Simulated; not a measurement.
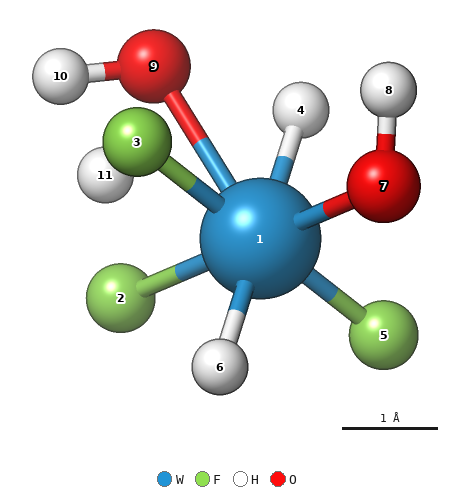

**Figure 1.** The structure as given in the input (ball-and-stick view, seen at a tilt; atoms are numbered from 1 in the order of the input). Sticks mark near contacts. Bond lengths as drawn: F–W 1.85 to 2.20 Å, H–O 1.01 Å, H–W 1.72 Å and O–W 1.94 to 2.24 Å.

# Geometry relaxation, with input and output: WH₅O₂F₃

WH₅O₂F₃, computed with RKS PBE0-D4/def2-SVP.

The input holds or restrains some coordinates. It belongs to a series of runs on one base structure; here: pulled along the bonds that form and break, towards end B. Figures and captions count atoms from 1; the log counts them from 0 in places.

Output:
```
The last accepted step is kept in [file] (removed where the run ends without a failure and the disk answers)
Engine: dft, x86_64-unknown-linux-gnu
Functional definition: PBE0
  parameter a = 0.25
  parameter kappa = 0.804
  parameter beta = 0.06672455060314922
  exchange = (1 - a)*pbe_x(kappa = kappa, mu = beta*pi^2/3) + a*exact_x
  correlation = pbe_c(beta = beta)
1330 factors; integrals over basis functions are off by at most 3.4e-4 eV
mean field evaluation 1: about -14108.9967 eV, gradient 9.0e1 eV
mean field evaluation 2: about -13881.4624 eV, gradient 3.1e2 eV
mean field evaluation 4: about -14123.3082 eV, gradient 3.0e1 eV
mean field evaluation 8: about -14124.7945 eV, gradient 7.6e-1 eV
mean field evaluation 16: about -14124.9009 eV, gradient 5.0e-3 eV
mean field evaluation 32: about -14124.9009 eV, gradient 4.9e-5 eV
mean field -14124.90088975 eV, -519.0805334967 hartree, gradient 2.3e-6 eV, S^2 0.000000; 2 other end points of the search recorded, 0 dependent functions left out
the calculation of the forces begins
reference -14124.90094384 eV, -519.0805354844 hartree; 31, 31 occupied and 96, 96 virtual orbitals, 1330 factors
relax step   1: F+E_penalty+E_count = -14125.09293600 eV  Δ(F+E_penalty+E_count) = +0.000e0 eV  max|allowed force component| = 1.164e1 eV/Å  E_restraint = 23.41625029 eV  max|allowed force component, restraints' pulls added| = 2.364e1 eV/Å  Δτ_max = 0.0000 Å  (104 SCF iters, accepted)
  distance W 0 - O 8 = 2.2400 Å
  distance H 10 - F 1 = 1.3114 Å
  distance W 0 - F 1 = 2.2000 Å
  distance H 10 - O 8 = 1.4384 Å
these checks for a lower state are left out or cut short: starts, cluster_reference, orbital_swaps, neighbouring_geometries, increment
1330 factors; integrals over basis functions are off by at most 4.6e-4 eV
mean field -14127.28424180 eV, -519.1681200690 hartree, gradient 2.1e-5 eV, S^2 0.000000; 0 other end points of the search recorded, 0 dependent functions left out
[... from here on the field's lines of each further geometry are left out, up to the last ...]
relax step   2: F+E_penalty+E_count = -14127.47219945 eV  Δ(F+E_penalty+E_count) = -2.379e0 eV  max|allowed force component| = 7.833e0 eV/Å  E_restraint = 10.53721708 eV  max|allowed force component, restraints' pulls added| = 1.551e1 eV/Å  Δτ_max = 0.1947 Å  (58 SCF iters, accepted)
relax step   3: F+E_penalty+E_count = -14128.70218267 eV  Δ(F+E_penalty+E_count) = -1.230e0 eV  max|allowed force component| = 5.823e0 eV/Å  E_restraint = 2.99322525 eV  max|allowed force component, restraints' pulls added| = 8.498e0 eV/Å  Δτ_max = 0.1949 Å  (42 SCF iters, accepted)
relax step   4: F+E_penalty+E_count = -14130.52413369 eV  Δ(F+E_penalty+E_count) = -1.822e0 eV  max|allowed force component| = 2.583e0 eV/Å  E_restraint = 0.28877339 eV  max|allowed force component, restraints' pulls added| = 3.247e0 eV/Å  Δτ_max = 0.1949 Å  (42 SCF iters, accepted)
relax step   5: F+E_penalty+E_count = -14131.80911145 eV  Δ(F+E_penalty+E_count) = -1.285e0 eV  max|allowed force component| = 1.539e0 eV/Å  E_restraint = 0.03463638 eV  max|allowed force component, restraints' pulls added| = 1.095e0 eV/Å  Δτ_max = 0.1948 Å  (39 SCF iters, accepted)
relax step   6: F+E_penalty+E_count = -14132.32673699 eV  Δ(F+E_penalty+E_count) = -5.176e-1 eV  max|allowed force component| = 1.566e0 eV/Å  E_restraint = 0.01145692 eV  max|allowed force component, restraints' pulls added| = 1.560e0 eV/Å  Δτ_max = 0.1950 Å  (39 SCF iters, accepted)
relax step   7: F+E_penalty+E_count = -14132.60015914 eV  Δ(F+E_penalty+E_count) = -2.734e-1 eV  max|allowed force component| = 6.243e-1 eV/Å  E_restraint = 0.00461071 eV  max|allowed force component, restraints' pulls added| = 7.180e-1 eV/Å  Δτ_max = 0.1998 Å  (40 SCF iters, accepted)
relax step   8: F+E_penalty+E_count = -14132.66031829 eV  Δ(F+E_penalty+E_count) = -6.016e-2 eV  max|allowed force component| = 5.937e-1 eV/Å  E_restraint = 0.00196976 eV  max|allowed force component, restraints' pulls added| = 5.078e-1 eV/Å  Δτ_max = 0.2000 Å  (34 SCF iters, accepted)
relax step   9: F+E_penalty+E_count = -14132.74142163 eV  Δ(F+E_penalty+E_count) = -8.110e-2 eV  max|allowed force component| = 6.274e-1 eV/Å  E_restraint = 0.00236815 eV  max|allowed force component, restraints' pulls added| = 6.274e-1 eV/Å  Δτ_max = 0.1997 Å  (39 SCF iters, accepted)
relax step  10: F+E_penalty+E_count = -14132.75335563 eV  Δ(F+E_penalty+E_count) = -1.193e-2 eV  max|allowed force component| = 1.627e0 eV/Å  E_restraint = 0.00242939 eV  max|allowed force component, restraints' pulls added| = 1.627e0 eV/Å  Δτ_max = 0.1952 Å  (40 SCF iters, accepted)
relax step  11: F+E_penalty+E_count = -14132.84328631 eV  Δ(F+E_penalty+E_count) = -8.993e-2 eV  max|allowed force component| = 6.952e-1 eV/Å  E_restraint = 0.00406861 eV  max|allowed force component, restraints' pulls added| = 6.952e-1 eV/Å  Δτ_max = 0.0980 Å  (36 SCF iters, accepted)
relax step  12: F+E_penalty+E_count = -14132.92220740 eV  Δ(F+E_penalty+E_count) = -7.892e-2 eV  max|allowed force component| = 5.084e-1 eV/Å  E_restraint = 0.00246973 eV  max|allowed force component, restraints' pulls added| = 3.572e-1 eV/Å  Δτ_max = 0.1998 Å  (39 SCF iters, accepted)
relax step  13: F+E_penalty+E_count = -14132.94148087 eV  Δ(F+E_penalty+E_count) = -1.927e-2 eV  max|allowed force component| = 5.028e-1 eV/Å  E_restraint = 0.00363210 eV  max|allowed force component, restraints' pulls added| = 3.547e-1 eV/Å  Δτ_max = 0.1356 Å  (35 SCF iters, accepted)
relax step  14: F+E_penalty+E_count = -14132.94359316 eV  Δ(F+E_penalty+E_count) = -2.112e-3 eV  max|allowed force component| = 4.521e-1 eV/Å  E_restraint = 0.00464031 eV  max|allowed force component, restraints' pulls added| = 8.386e-1 eV/Å  Δτ_max = 0.1236 Å  (34 SCF iters, accepted)
relax step  15: F+E_penalty+E_count = -14132.95513610 eV  Δ(F+E_penalty+E_count) = -1.154e-2 eV  max|allowed force component| = 6.197e-1 eV/Å  E_restraint = 0.00358355 eV  max|allowed force component, restraints' pulls added| = 3.780e-1 eV/Å  Δτ_max = 0.1089 Å  (35 SCF iters, accepted)
the calculation of the forces begins
reference -14132.77994006 eV, -519.3700832551 hartree; 31, 31 occupied and 96, 96 virtual orbitals, 1331 factors
relax step  16: F+E_penalty+E_count = -14132.96275647 eV  Δ(F+E_penalty+E_count) = -7.620e-3 eV  max|allowed force component| = 3.916e-1 eV/Å  E_restraint = 0.00323598 eV  max|allowed force component, restraints' pulls added| = 7.370e-2 eV/Å  Δτ_max = 0.0477 Å  (35 SCF iters, accepted)
```

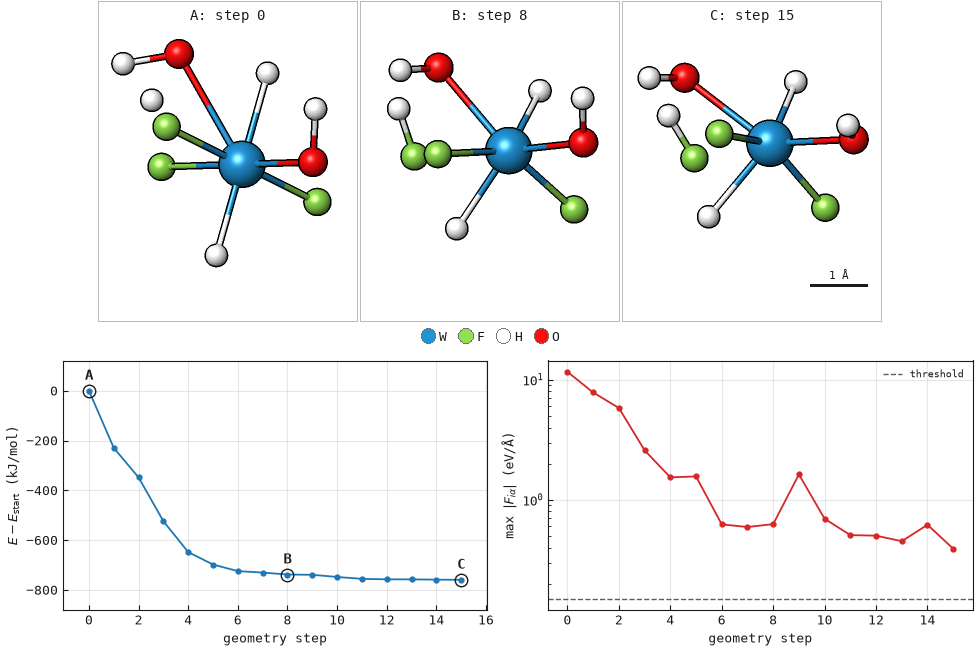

**Figure 2.** Frames of the restrained relaxation (ball-and-stick view, seen at a tilt) above the curves, on which the letters mark them (the first geometry is step 0 here and step 1 in the log).

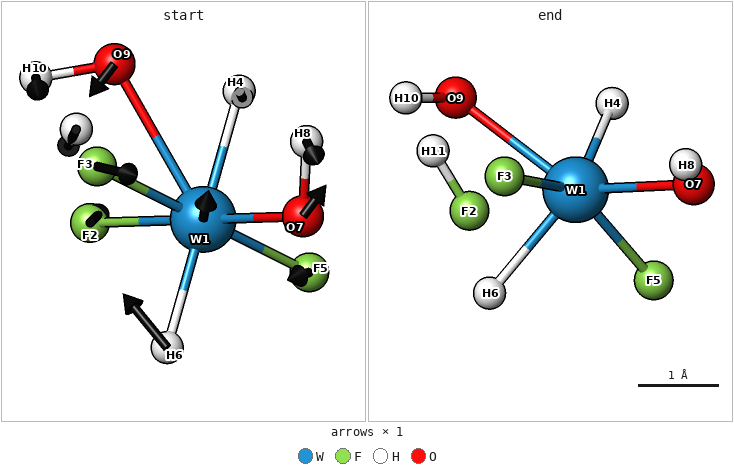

**Figure 3.** Before (left) and after (right) the restrained relaxation, at one scale (ball-and-stick view, seen at a tilt). The black arrows give the displacements, at true length. H11 moves most after the best rigid fit: 1.06 Å. By element the largest moves are H 1.06 Å, F 1.04 Å, O 0.53 Å, W 0.48 Å. Distances before and after: W1–F2 2.200 → 3.047 Å, F2–H11 1.311 → 0.925 Å, W1–O9 2.240 → 1.928 Å, W1–F3 1.850 → 1.931 Å. New bonds form: F2–H11 (1.31 → 0.92 Å). Bonds break: W1–F2 (2.20 → 3.05 Å). Among the angles that change: H4–W1–H6 180.0° → 126.2°, H6–W1–O9 133.2° → 86.7°, F3–W1–H4 90.0° → 134.9°. After 15 geometry steps the energy has fallen by 759.3 kJ/mol. Largest force component: 12 eV/Å at the start, 0.39 eV/Å at the end. (Atoms are counted from 1 in the order of the input.)

```
  distance W 0 - O 8 = 1.9281 Å
  distance H 10 - F 1 = 0.9247 Å
  distance W 0 - F 1 = 3.0470 Å
  distance H 10 - O 8 = 2.2035 Å
1331 factors; integrals over basis functions are off by at most 9.5e-4 eV
mean field -14132.77988651 eV, -519.3700812868 hartree, gradient 1.2e-5 eV, S^2 0.000000; 1 other end points of the search recorded, 0 dependent functions left out
the calculation of the forces begins
reference -14132.77994006 eV, -519.3700832551 hartree; 31, 31 occupied and 96, 96 virtual orbitals, 1331 factors
Total energy: -14132.96281003 eV, -519.3768036023 hartree
Atom 0 at     0.263156     0.291901    -0.281073 Å, force     0.287701     0.202960     0.295612 eV/Å
Atom 1 at    -0.504350     0.347139     2.667190 Å, force    -0.089244    -0.069459    -0.091501 eV/Å
Atom 2 at     1.984164    -0.186018    -1.014948 Å, force    -0.005292     0.004416     0.009555 eV/Å
Atom 3 at    -0.417632     1.710713     0.342279 Å, force    -0.001433    -0.033502    -0.012986 eV/Å
Atom 4 at    -1.489288    -0.261156    -0.061013 Å, force    -0.028413     0.010113     0.002773 eV/Å
Atom 5 at     0.488374    -1.161078     0.558957 Å, force    -0.000199    -0.007754     0.005532 eV/Å
Atom 6 at    -0.091558     0.467697    -2.109908 Å, force    -0.011543    -0.016607     0.023168 eV/Å
Atom 7 at     0.622737     0.451119    -2.760764 Å, force    -0.001699     0.005625     0.007210 eV/Å
Atom 8 at     1.535541     1.068434     0.941806 Å, force    -0.391632    -0.176786    -0.076527 eV/Å
Atom 9 at     2.428114     0.727918     0.775902 Å, force     0.017654    -0.002801    -0.007694 eV/Å
Atom 10 at     0.260443     0.863430     2.727172 Å, force     0.224100     0.083796    -0.155142 eV/Å
Dipole moment:     0.574551     0.216680    -0.171920 e Å
```

Trajectory as extended XYZ (Å, eV, eV/Å), 10 of the 16 frames kept, from step=1 to step=16:
```
11
Properties=species:S:1:pos:R:3:forces:R:3 step=1 energy=-14125.09294
W     0.0000    0.0000    0.0000    3.5514   1.6742  -0.9740
F     0.0000    0.0000    2.2000    1.4295   1.3390  -2.2061
F     1.8500    0.0000    0.0000    3.0436 -11.6397  -5.6324
H     0.0000    1.7200    0.0000   -2.5948   1.4568  -1.4234
F    -1.8500    0.0000    0.0000   -0.1869  -0.2873   0.6493
H     0.0000   -1.7200    0.0000   -1.1577  -1.3974  -0.0774
O     0.0000    0.0000   -1.9400    1.1159   1.9242   2.3634
H     0.5278    0.7924   -2.2771   -0.7711  -1.5637   0.2041
O     1.4721    1.5335    0.7063   -3.1163   7.0182   9.5117
H     2.2027    1.0805    1.2365   -0.3600   0.8143  -1.5497
H     0.8771    0.9137    1.8599   -0.9536   0.6615  -0.8656
11
Properties=species:S:1:pos:R:3:forces:R:3 step=3 energy=-14128.70218
W     0.1422    0.1440   -0.2597    0.4541   0.0764   5.0410
F     0.0810    0.0835    2.4738    0.1922  -0.0070  -0.7438
F     1.9368   -0.2005   -0.0814    2.2582  -5.8234  -1.6261
H    -0.0837    1.7571    0.0086   -2.6632   0.5826   0.4545
F    -1.8039   -0.0018    0.0015    1.8873   0.1763  -0.0683
H    -0.0258   -1.7127    0.0378   -0.3629   1.4470   1.0319
O     0.0131    0.0294   -1.9685    0.2566   0.6515  -4.4249
H     0.5301    0.7833   -2.2981    0.1843   0.0997  -1.1994
O     1.4465    1.5944    0.5688   -0.7243   0.8930   3.6891
H     2.1659    1.1183    1.1672   -1.4140   1.3190  -2.5169
H     0.6776    0.7252    2.1355   -0.0683   0.5850   0.3629
11
Properties=species:S:1:pos:R:3:forces:R:3 step=4 energy=-14130.52413
W     0.2113    0.1784   -0.2946   -0.4834  -0.8830   2.0946
F     0.0723    0.0635    2.6438   -0.6789  -0.9412  -0.0688
F     1.9908   -0.3859   -0.1074    0.6654  -2.3468  -0.5043
H    -0.2135    1.7554    0.0366   -1.9064  -0.2013   0.0237
F    -1.7055    0.0169   -0.0026    1.2868   0.1191  -0.0534
H    -0.0317   -1.6094    0.0906   -0.0627   1.5136   0.8808
O     0.0384    0.0638   -2.0553    0.3391   0.6239  -1.7523
H     0.5530    0.8120   -2.3843    0.2455   0.2591  -1.2098
O     1.4011    1.5804    0.5030    0.2868  -0.1131   2.5834
H     2.1324    1.1536    1.0542   -0.4947   0.6204  -1.8200
H     0.6310    0.6913    2.3015    0.8025   1.3492  -0.1739
11
Properties=species:S:1:pos:R:3:forces:R:3 step=6 energy=-14132.32674
W     0.2345    0.1802   -0.3247   -0.3420  -0.3261   0.6126
F     0.0721   -0.0062    2.7148    0.5126   0.8337  -0.3738
F     1.9887   -0.5912   -0.1901   -0.0235  -0.0971  -0.3638
H    -0.4786    1.6536    0.0217   -0.2442  -0.0201   0.1401
F    -1.6371   -0.0534   -0.0636    0.1460  -0.1326  -0.3245
H    -0.0146   -1.3451    0.3745    0.0628   0.4027   0.3906
O     0.1186    0.1977   -2.1607    0.3493   0.2833   0.1487
H     0.6349    0.9124   -2.5618   -0.0216  -0.0102  -0.4902
O     1.3353    1.4802    0.6273    1.5660  -0.7804   0.7091
H     2.2649    1.1006    0.7685   -1.5601   0.4933  -0.4706
H     0.5610    0.7913    2.5796   -0.4453  -0.6464   0.0217
11
Properties=species:S:1:pos:R:3:forces:R:3 step=8 energy=-14132.66032
W     0.2195    0.1553   -0.3108   -0.2465   0.3505   0.5937
F    -0.0362    0.2287    2.7248    0.0348   0.0558  -0.0424
F     1.9719   -0.6345   -0.4188   -0.0078   0.0779  -0.1714
H    -0.5467    1.5634    0.2395    0.0314  -0.1201  -0.1186
F    -1.6261   -0.2070   -0.3222    0.1673  -0.0803   0.0996
H     0.0915   -1.2901    0.5359   -0.0646  -0.0530   0.0368
O     0.1594    0.2805   -2.1535    0.1345   0.1190  -0.1693
H     0.6035    1.0127   -2.6088    0.0123  -0.1368  -0.0552
O     1.3854    1.3377    0.6916    0.1529  -0.1291   0.2319
H     2.2789    0.9463    0.7037   -0.1006  -0.0014  -0.1336
H     0.5785    0.9271    2.7041   -0.1137  -0.0825  -0.2715
11
Properties=species:S:1:pos:R:3:forces:R:3 step=9 energy=-14132.74142
W     0.2035    0.1767   -0.2848    0.2136   0.3217   0.3355
F    -0.1708    0.2575    2.7360    0.0266   0.0303  -0.1286
F     1.9649   -0.5590   -0.6036   -0.0870   0.1312  -0.0438
H    -0.5411    1.5923    0.2610    0.0082  -0.0297  -0.0077
F    -1.6203   -0.2425   -0.2107    0.1866   0.0030  -0.0352
H     0.1795   -1.2713    0.5776   -0.0027  -0.0438   0.0558
O     0.0917    0.3393   -2.1290    0.4181   0.5398  -0.4389
H     0.7387    0.9208   -2.5935   -0.5482  -0.6274   0.3097
O     1.4238    1.2962    0.7241   -0.1894  -0.3199   0.1507
H     2.3123    0.9097    0.6253   -0.0198  -0.0093   0.0063
H     0.4976    0.9005    2.6832   -0.0061   0.0041  -0.2040
11
Properties=species:S:1:pos:R:3:forces:R:3 step=11 energy=-14132.84329
W     0.2143    0.2315   -0.2677    0.2207   0.1584   0.1765
F    -0.3054    0.2684    2.7322    0.2443   0.1987  -0.1701
F     1.9722   -0.4365   -0.7817   -0.2711   0.2509   0.0557
H    -0.5219    1.6351    0.3200    0.0450   0.0049  -0.0331
F    -1.5871   -0.2434   -0.1651    0.2226   0.0670   0.0253
H     0.2793   -1.2171    0.6023    0.0731  -0.0265   0.0045
O     0.0099    0.4148   -2.1104    0.6417   0.2927  -0.4465
H     0.7775    0.7014   -2.6588   -0.6952  -0.3889   0.4458
O     1.4707    1.2433    0.8007   -0.1703  -0.5235  -0.0247
H     2.3532    0.8648    0.6175   -0.1581   0.1014   0.1138
H     0.4170    0.8577    2.6965   -0.1526  -0.1351  -0.1471
11
Properties=species:S:1:pos:R:3:forces:R:3 step=13 energy=-14132.94148
W     0.2352    0.2969   -0.2858    0.1074  -0.1930   0.5028
F    -0.4439    0.3270    2.6858   -0.1362  -0.0768  -0.0891
F     1.9708   -0.2384   -0.9665   -0.0321   0.0608  -0.0543
H    -0.4728    1.7012    0.3225    0.0560   0.1228   0.0457
F    -1.5212   -0.2733   -0.0809    0.2306   0.0963  -0.0266
H     0.4770   -1.1329    0.5972   -0.0700   0.0182  -0.0990
O    -0.0638    0.4641   -2.1231    0.1125   0.0393  -0.0588
H     0.7000    0.5136   -2.7176   -0.1262  -0.0630  -0.0018
O     1.5145    1.1056    0.9073   -0.3779  -0.2604  -0.1410
H     2.3749    0.6948    0.7124    0.0090   0.1583   0.0935
H     0.3089    0.8614    2.7343    0.2269   0.0974  -0.1713
11
Properties=species:S:1:pos:R:3:forces:R:3 step=14 energy=-14132.94359
W     0.2640    0.3033   -0.2671    0.2867   0.2540  -0.0139
F    -0.5637    0.3519    2.6701    0.4521   0.1843  -0.1214
F     1.9908   -0.1581   -1.0230   -0.0987  -0.0235   0.1145
H    -0.3982    1.7324    0.3455   -0.0684  -0.0689   0.0314
F    -1.4872   -0.2455   -0.0262   -0.0073   0.0457  -0.0537
H     0.4883   -1.1553    0.5684    0.0460   0.0458   0.0387
O    -0.0901    0.4687   -2.1000    0.2943  -0.0802  -0.1228
H     0.6425    0.4067   -2.7411   -0.3293   0.0577   0.2821
O     1.5488    1.0927    0.9378   -0.4288  -0.3522  -0.1433
H     2.4235    0.7339    0.7177    0.0805   0.0584   0.0990
H     0.2609    0.7892    2.7035   -0.2271  -0.1211  -0.1106
11
Properties=species:S:1:pos:R:3:forces:R:3 step=16 energy=-14132.96276
W     0.2632    0.2919   -0.2811    0.2877   0.2030   0.2956
F    -0.5043    0.3471    2.6672   -0.0892  -0.0695  -0.0915
F     1.9842   -0.1860   -1.0149   -0.0053   0.0044   0.0096
H    -0.4176    1.7107    0.3423   -0.0014  -0.0335  -0.0130
F    -1.4893   -0.2612   -0.0610   -0.0284   0.0101   0.0028
H     0.4884   -1.1611    0.5590   -0.0002  -0.0078   0.0055
O    -0.0916    0.4677   -2.1099   -0.0115  -0.0166   0.0232
H     0.6227    0.4511   -2.7608   -0.0017   0.0056   0.0072
O     1.5355    1.0684    0.9418   -0.3916  -0.1768  -0.0765
H     2.4281    0.7279    0.7759    0.0177  -0.0028  -0.0077
H     0.2604    0.8634    2.7272    0.2241   0.0838  -0.1551
```

This output came from the following input.

The input:
```yaml
crystal:
  periodic: [false, false, false]
  atoms:
    - { symbol: W, position_ang: [0.0, 0.0, 0.0] }
    - { symbol: F, position_ang: [0.0, 0.0, 2.2] }
    - { symbol: F, position_ang: [1.85, 0.0, 0.0] }
    - { symbol: H, position_ang: [0.0, 1.72, 0.0] }
    - { symbol: F, position_ang: [-1.85, 0.0, 0.0] }
    - { symbol: H, position_ang: [0.0, -1.72, 0.0] }
    - { symbol: O, position_ang: [0.0, 0.0, -1.94] }
    - { symbol: H, position_ang: [0.5278, 0.7924, -2.2771] }
    - { symbol: O, position_ang: [1.4721, 1.5335, 0.7063] }
    - { symbol: H, position_ang: [2.2027, 1.0805, 1.2365] }
    - { symbol: H, position_ang: [0.8771, 0.9137, 1.8599] }
basis:
  gaussian: { orbitals: def2-SVP }
hamiltonian:
  xc: pbe0
  dispersion: d4
relax:
  f_tol: 0.15
  max_steps: 25
  restrain:
    - { distance: [0, 8], at: 1.94, k: 30.0 }
    - { distance: [10, 1], at: 0.92, k: 30.0 }
    - { distance: [0, 1], at: 3.05, k: 30.0 }
    - { distance: [10, 8], at: 2.21, k: 30.0 }
```

Launched with:
```bash
dft run input.yaml --threads 4 --pin off --max-ram 5120MiB --backend cpu --events-out ev --progress --plain --runs-dir out
```

Summary:

```json
{"quantity": "outcome", "value": "converged under the restraints of the input"}
{"quantity": "total energy", "value": "−14132.9628 eV"}
{"quantity": "mean-field energy", "value": "−14132.7799 eV"}
{"quantity": "largest force (length of the vector) at the end, held atoms and coordinates included", "value": "0.460 eV/Å"}
{"quantity": "hardware", "value": "4 threads of AMD EPYC (Zen 3), 32 GiB of memory available, shared host"}
{"quantity": "wall time", "value": "78 s (CPU time 4.8 min)"}
{"quantity": "peak memory", "value": "0.34 GiB"}
```
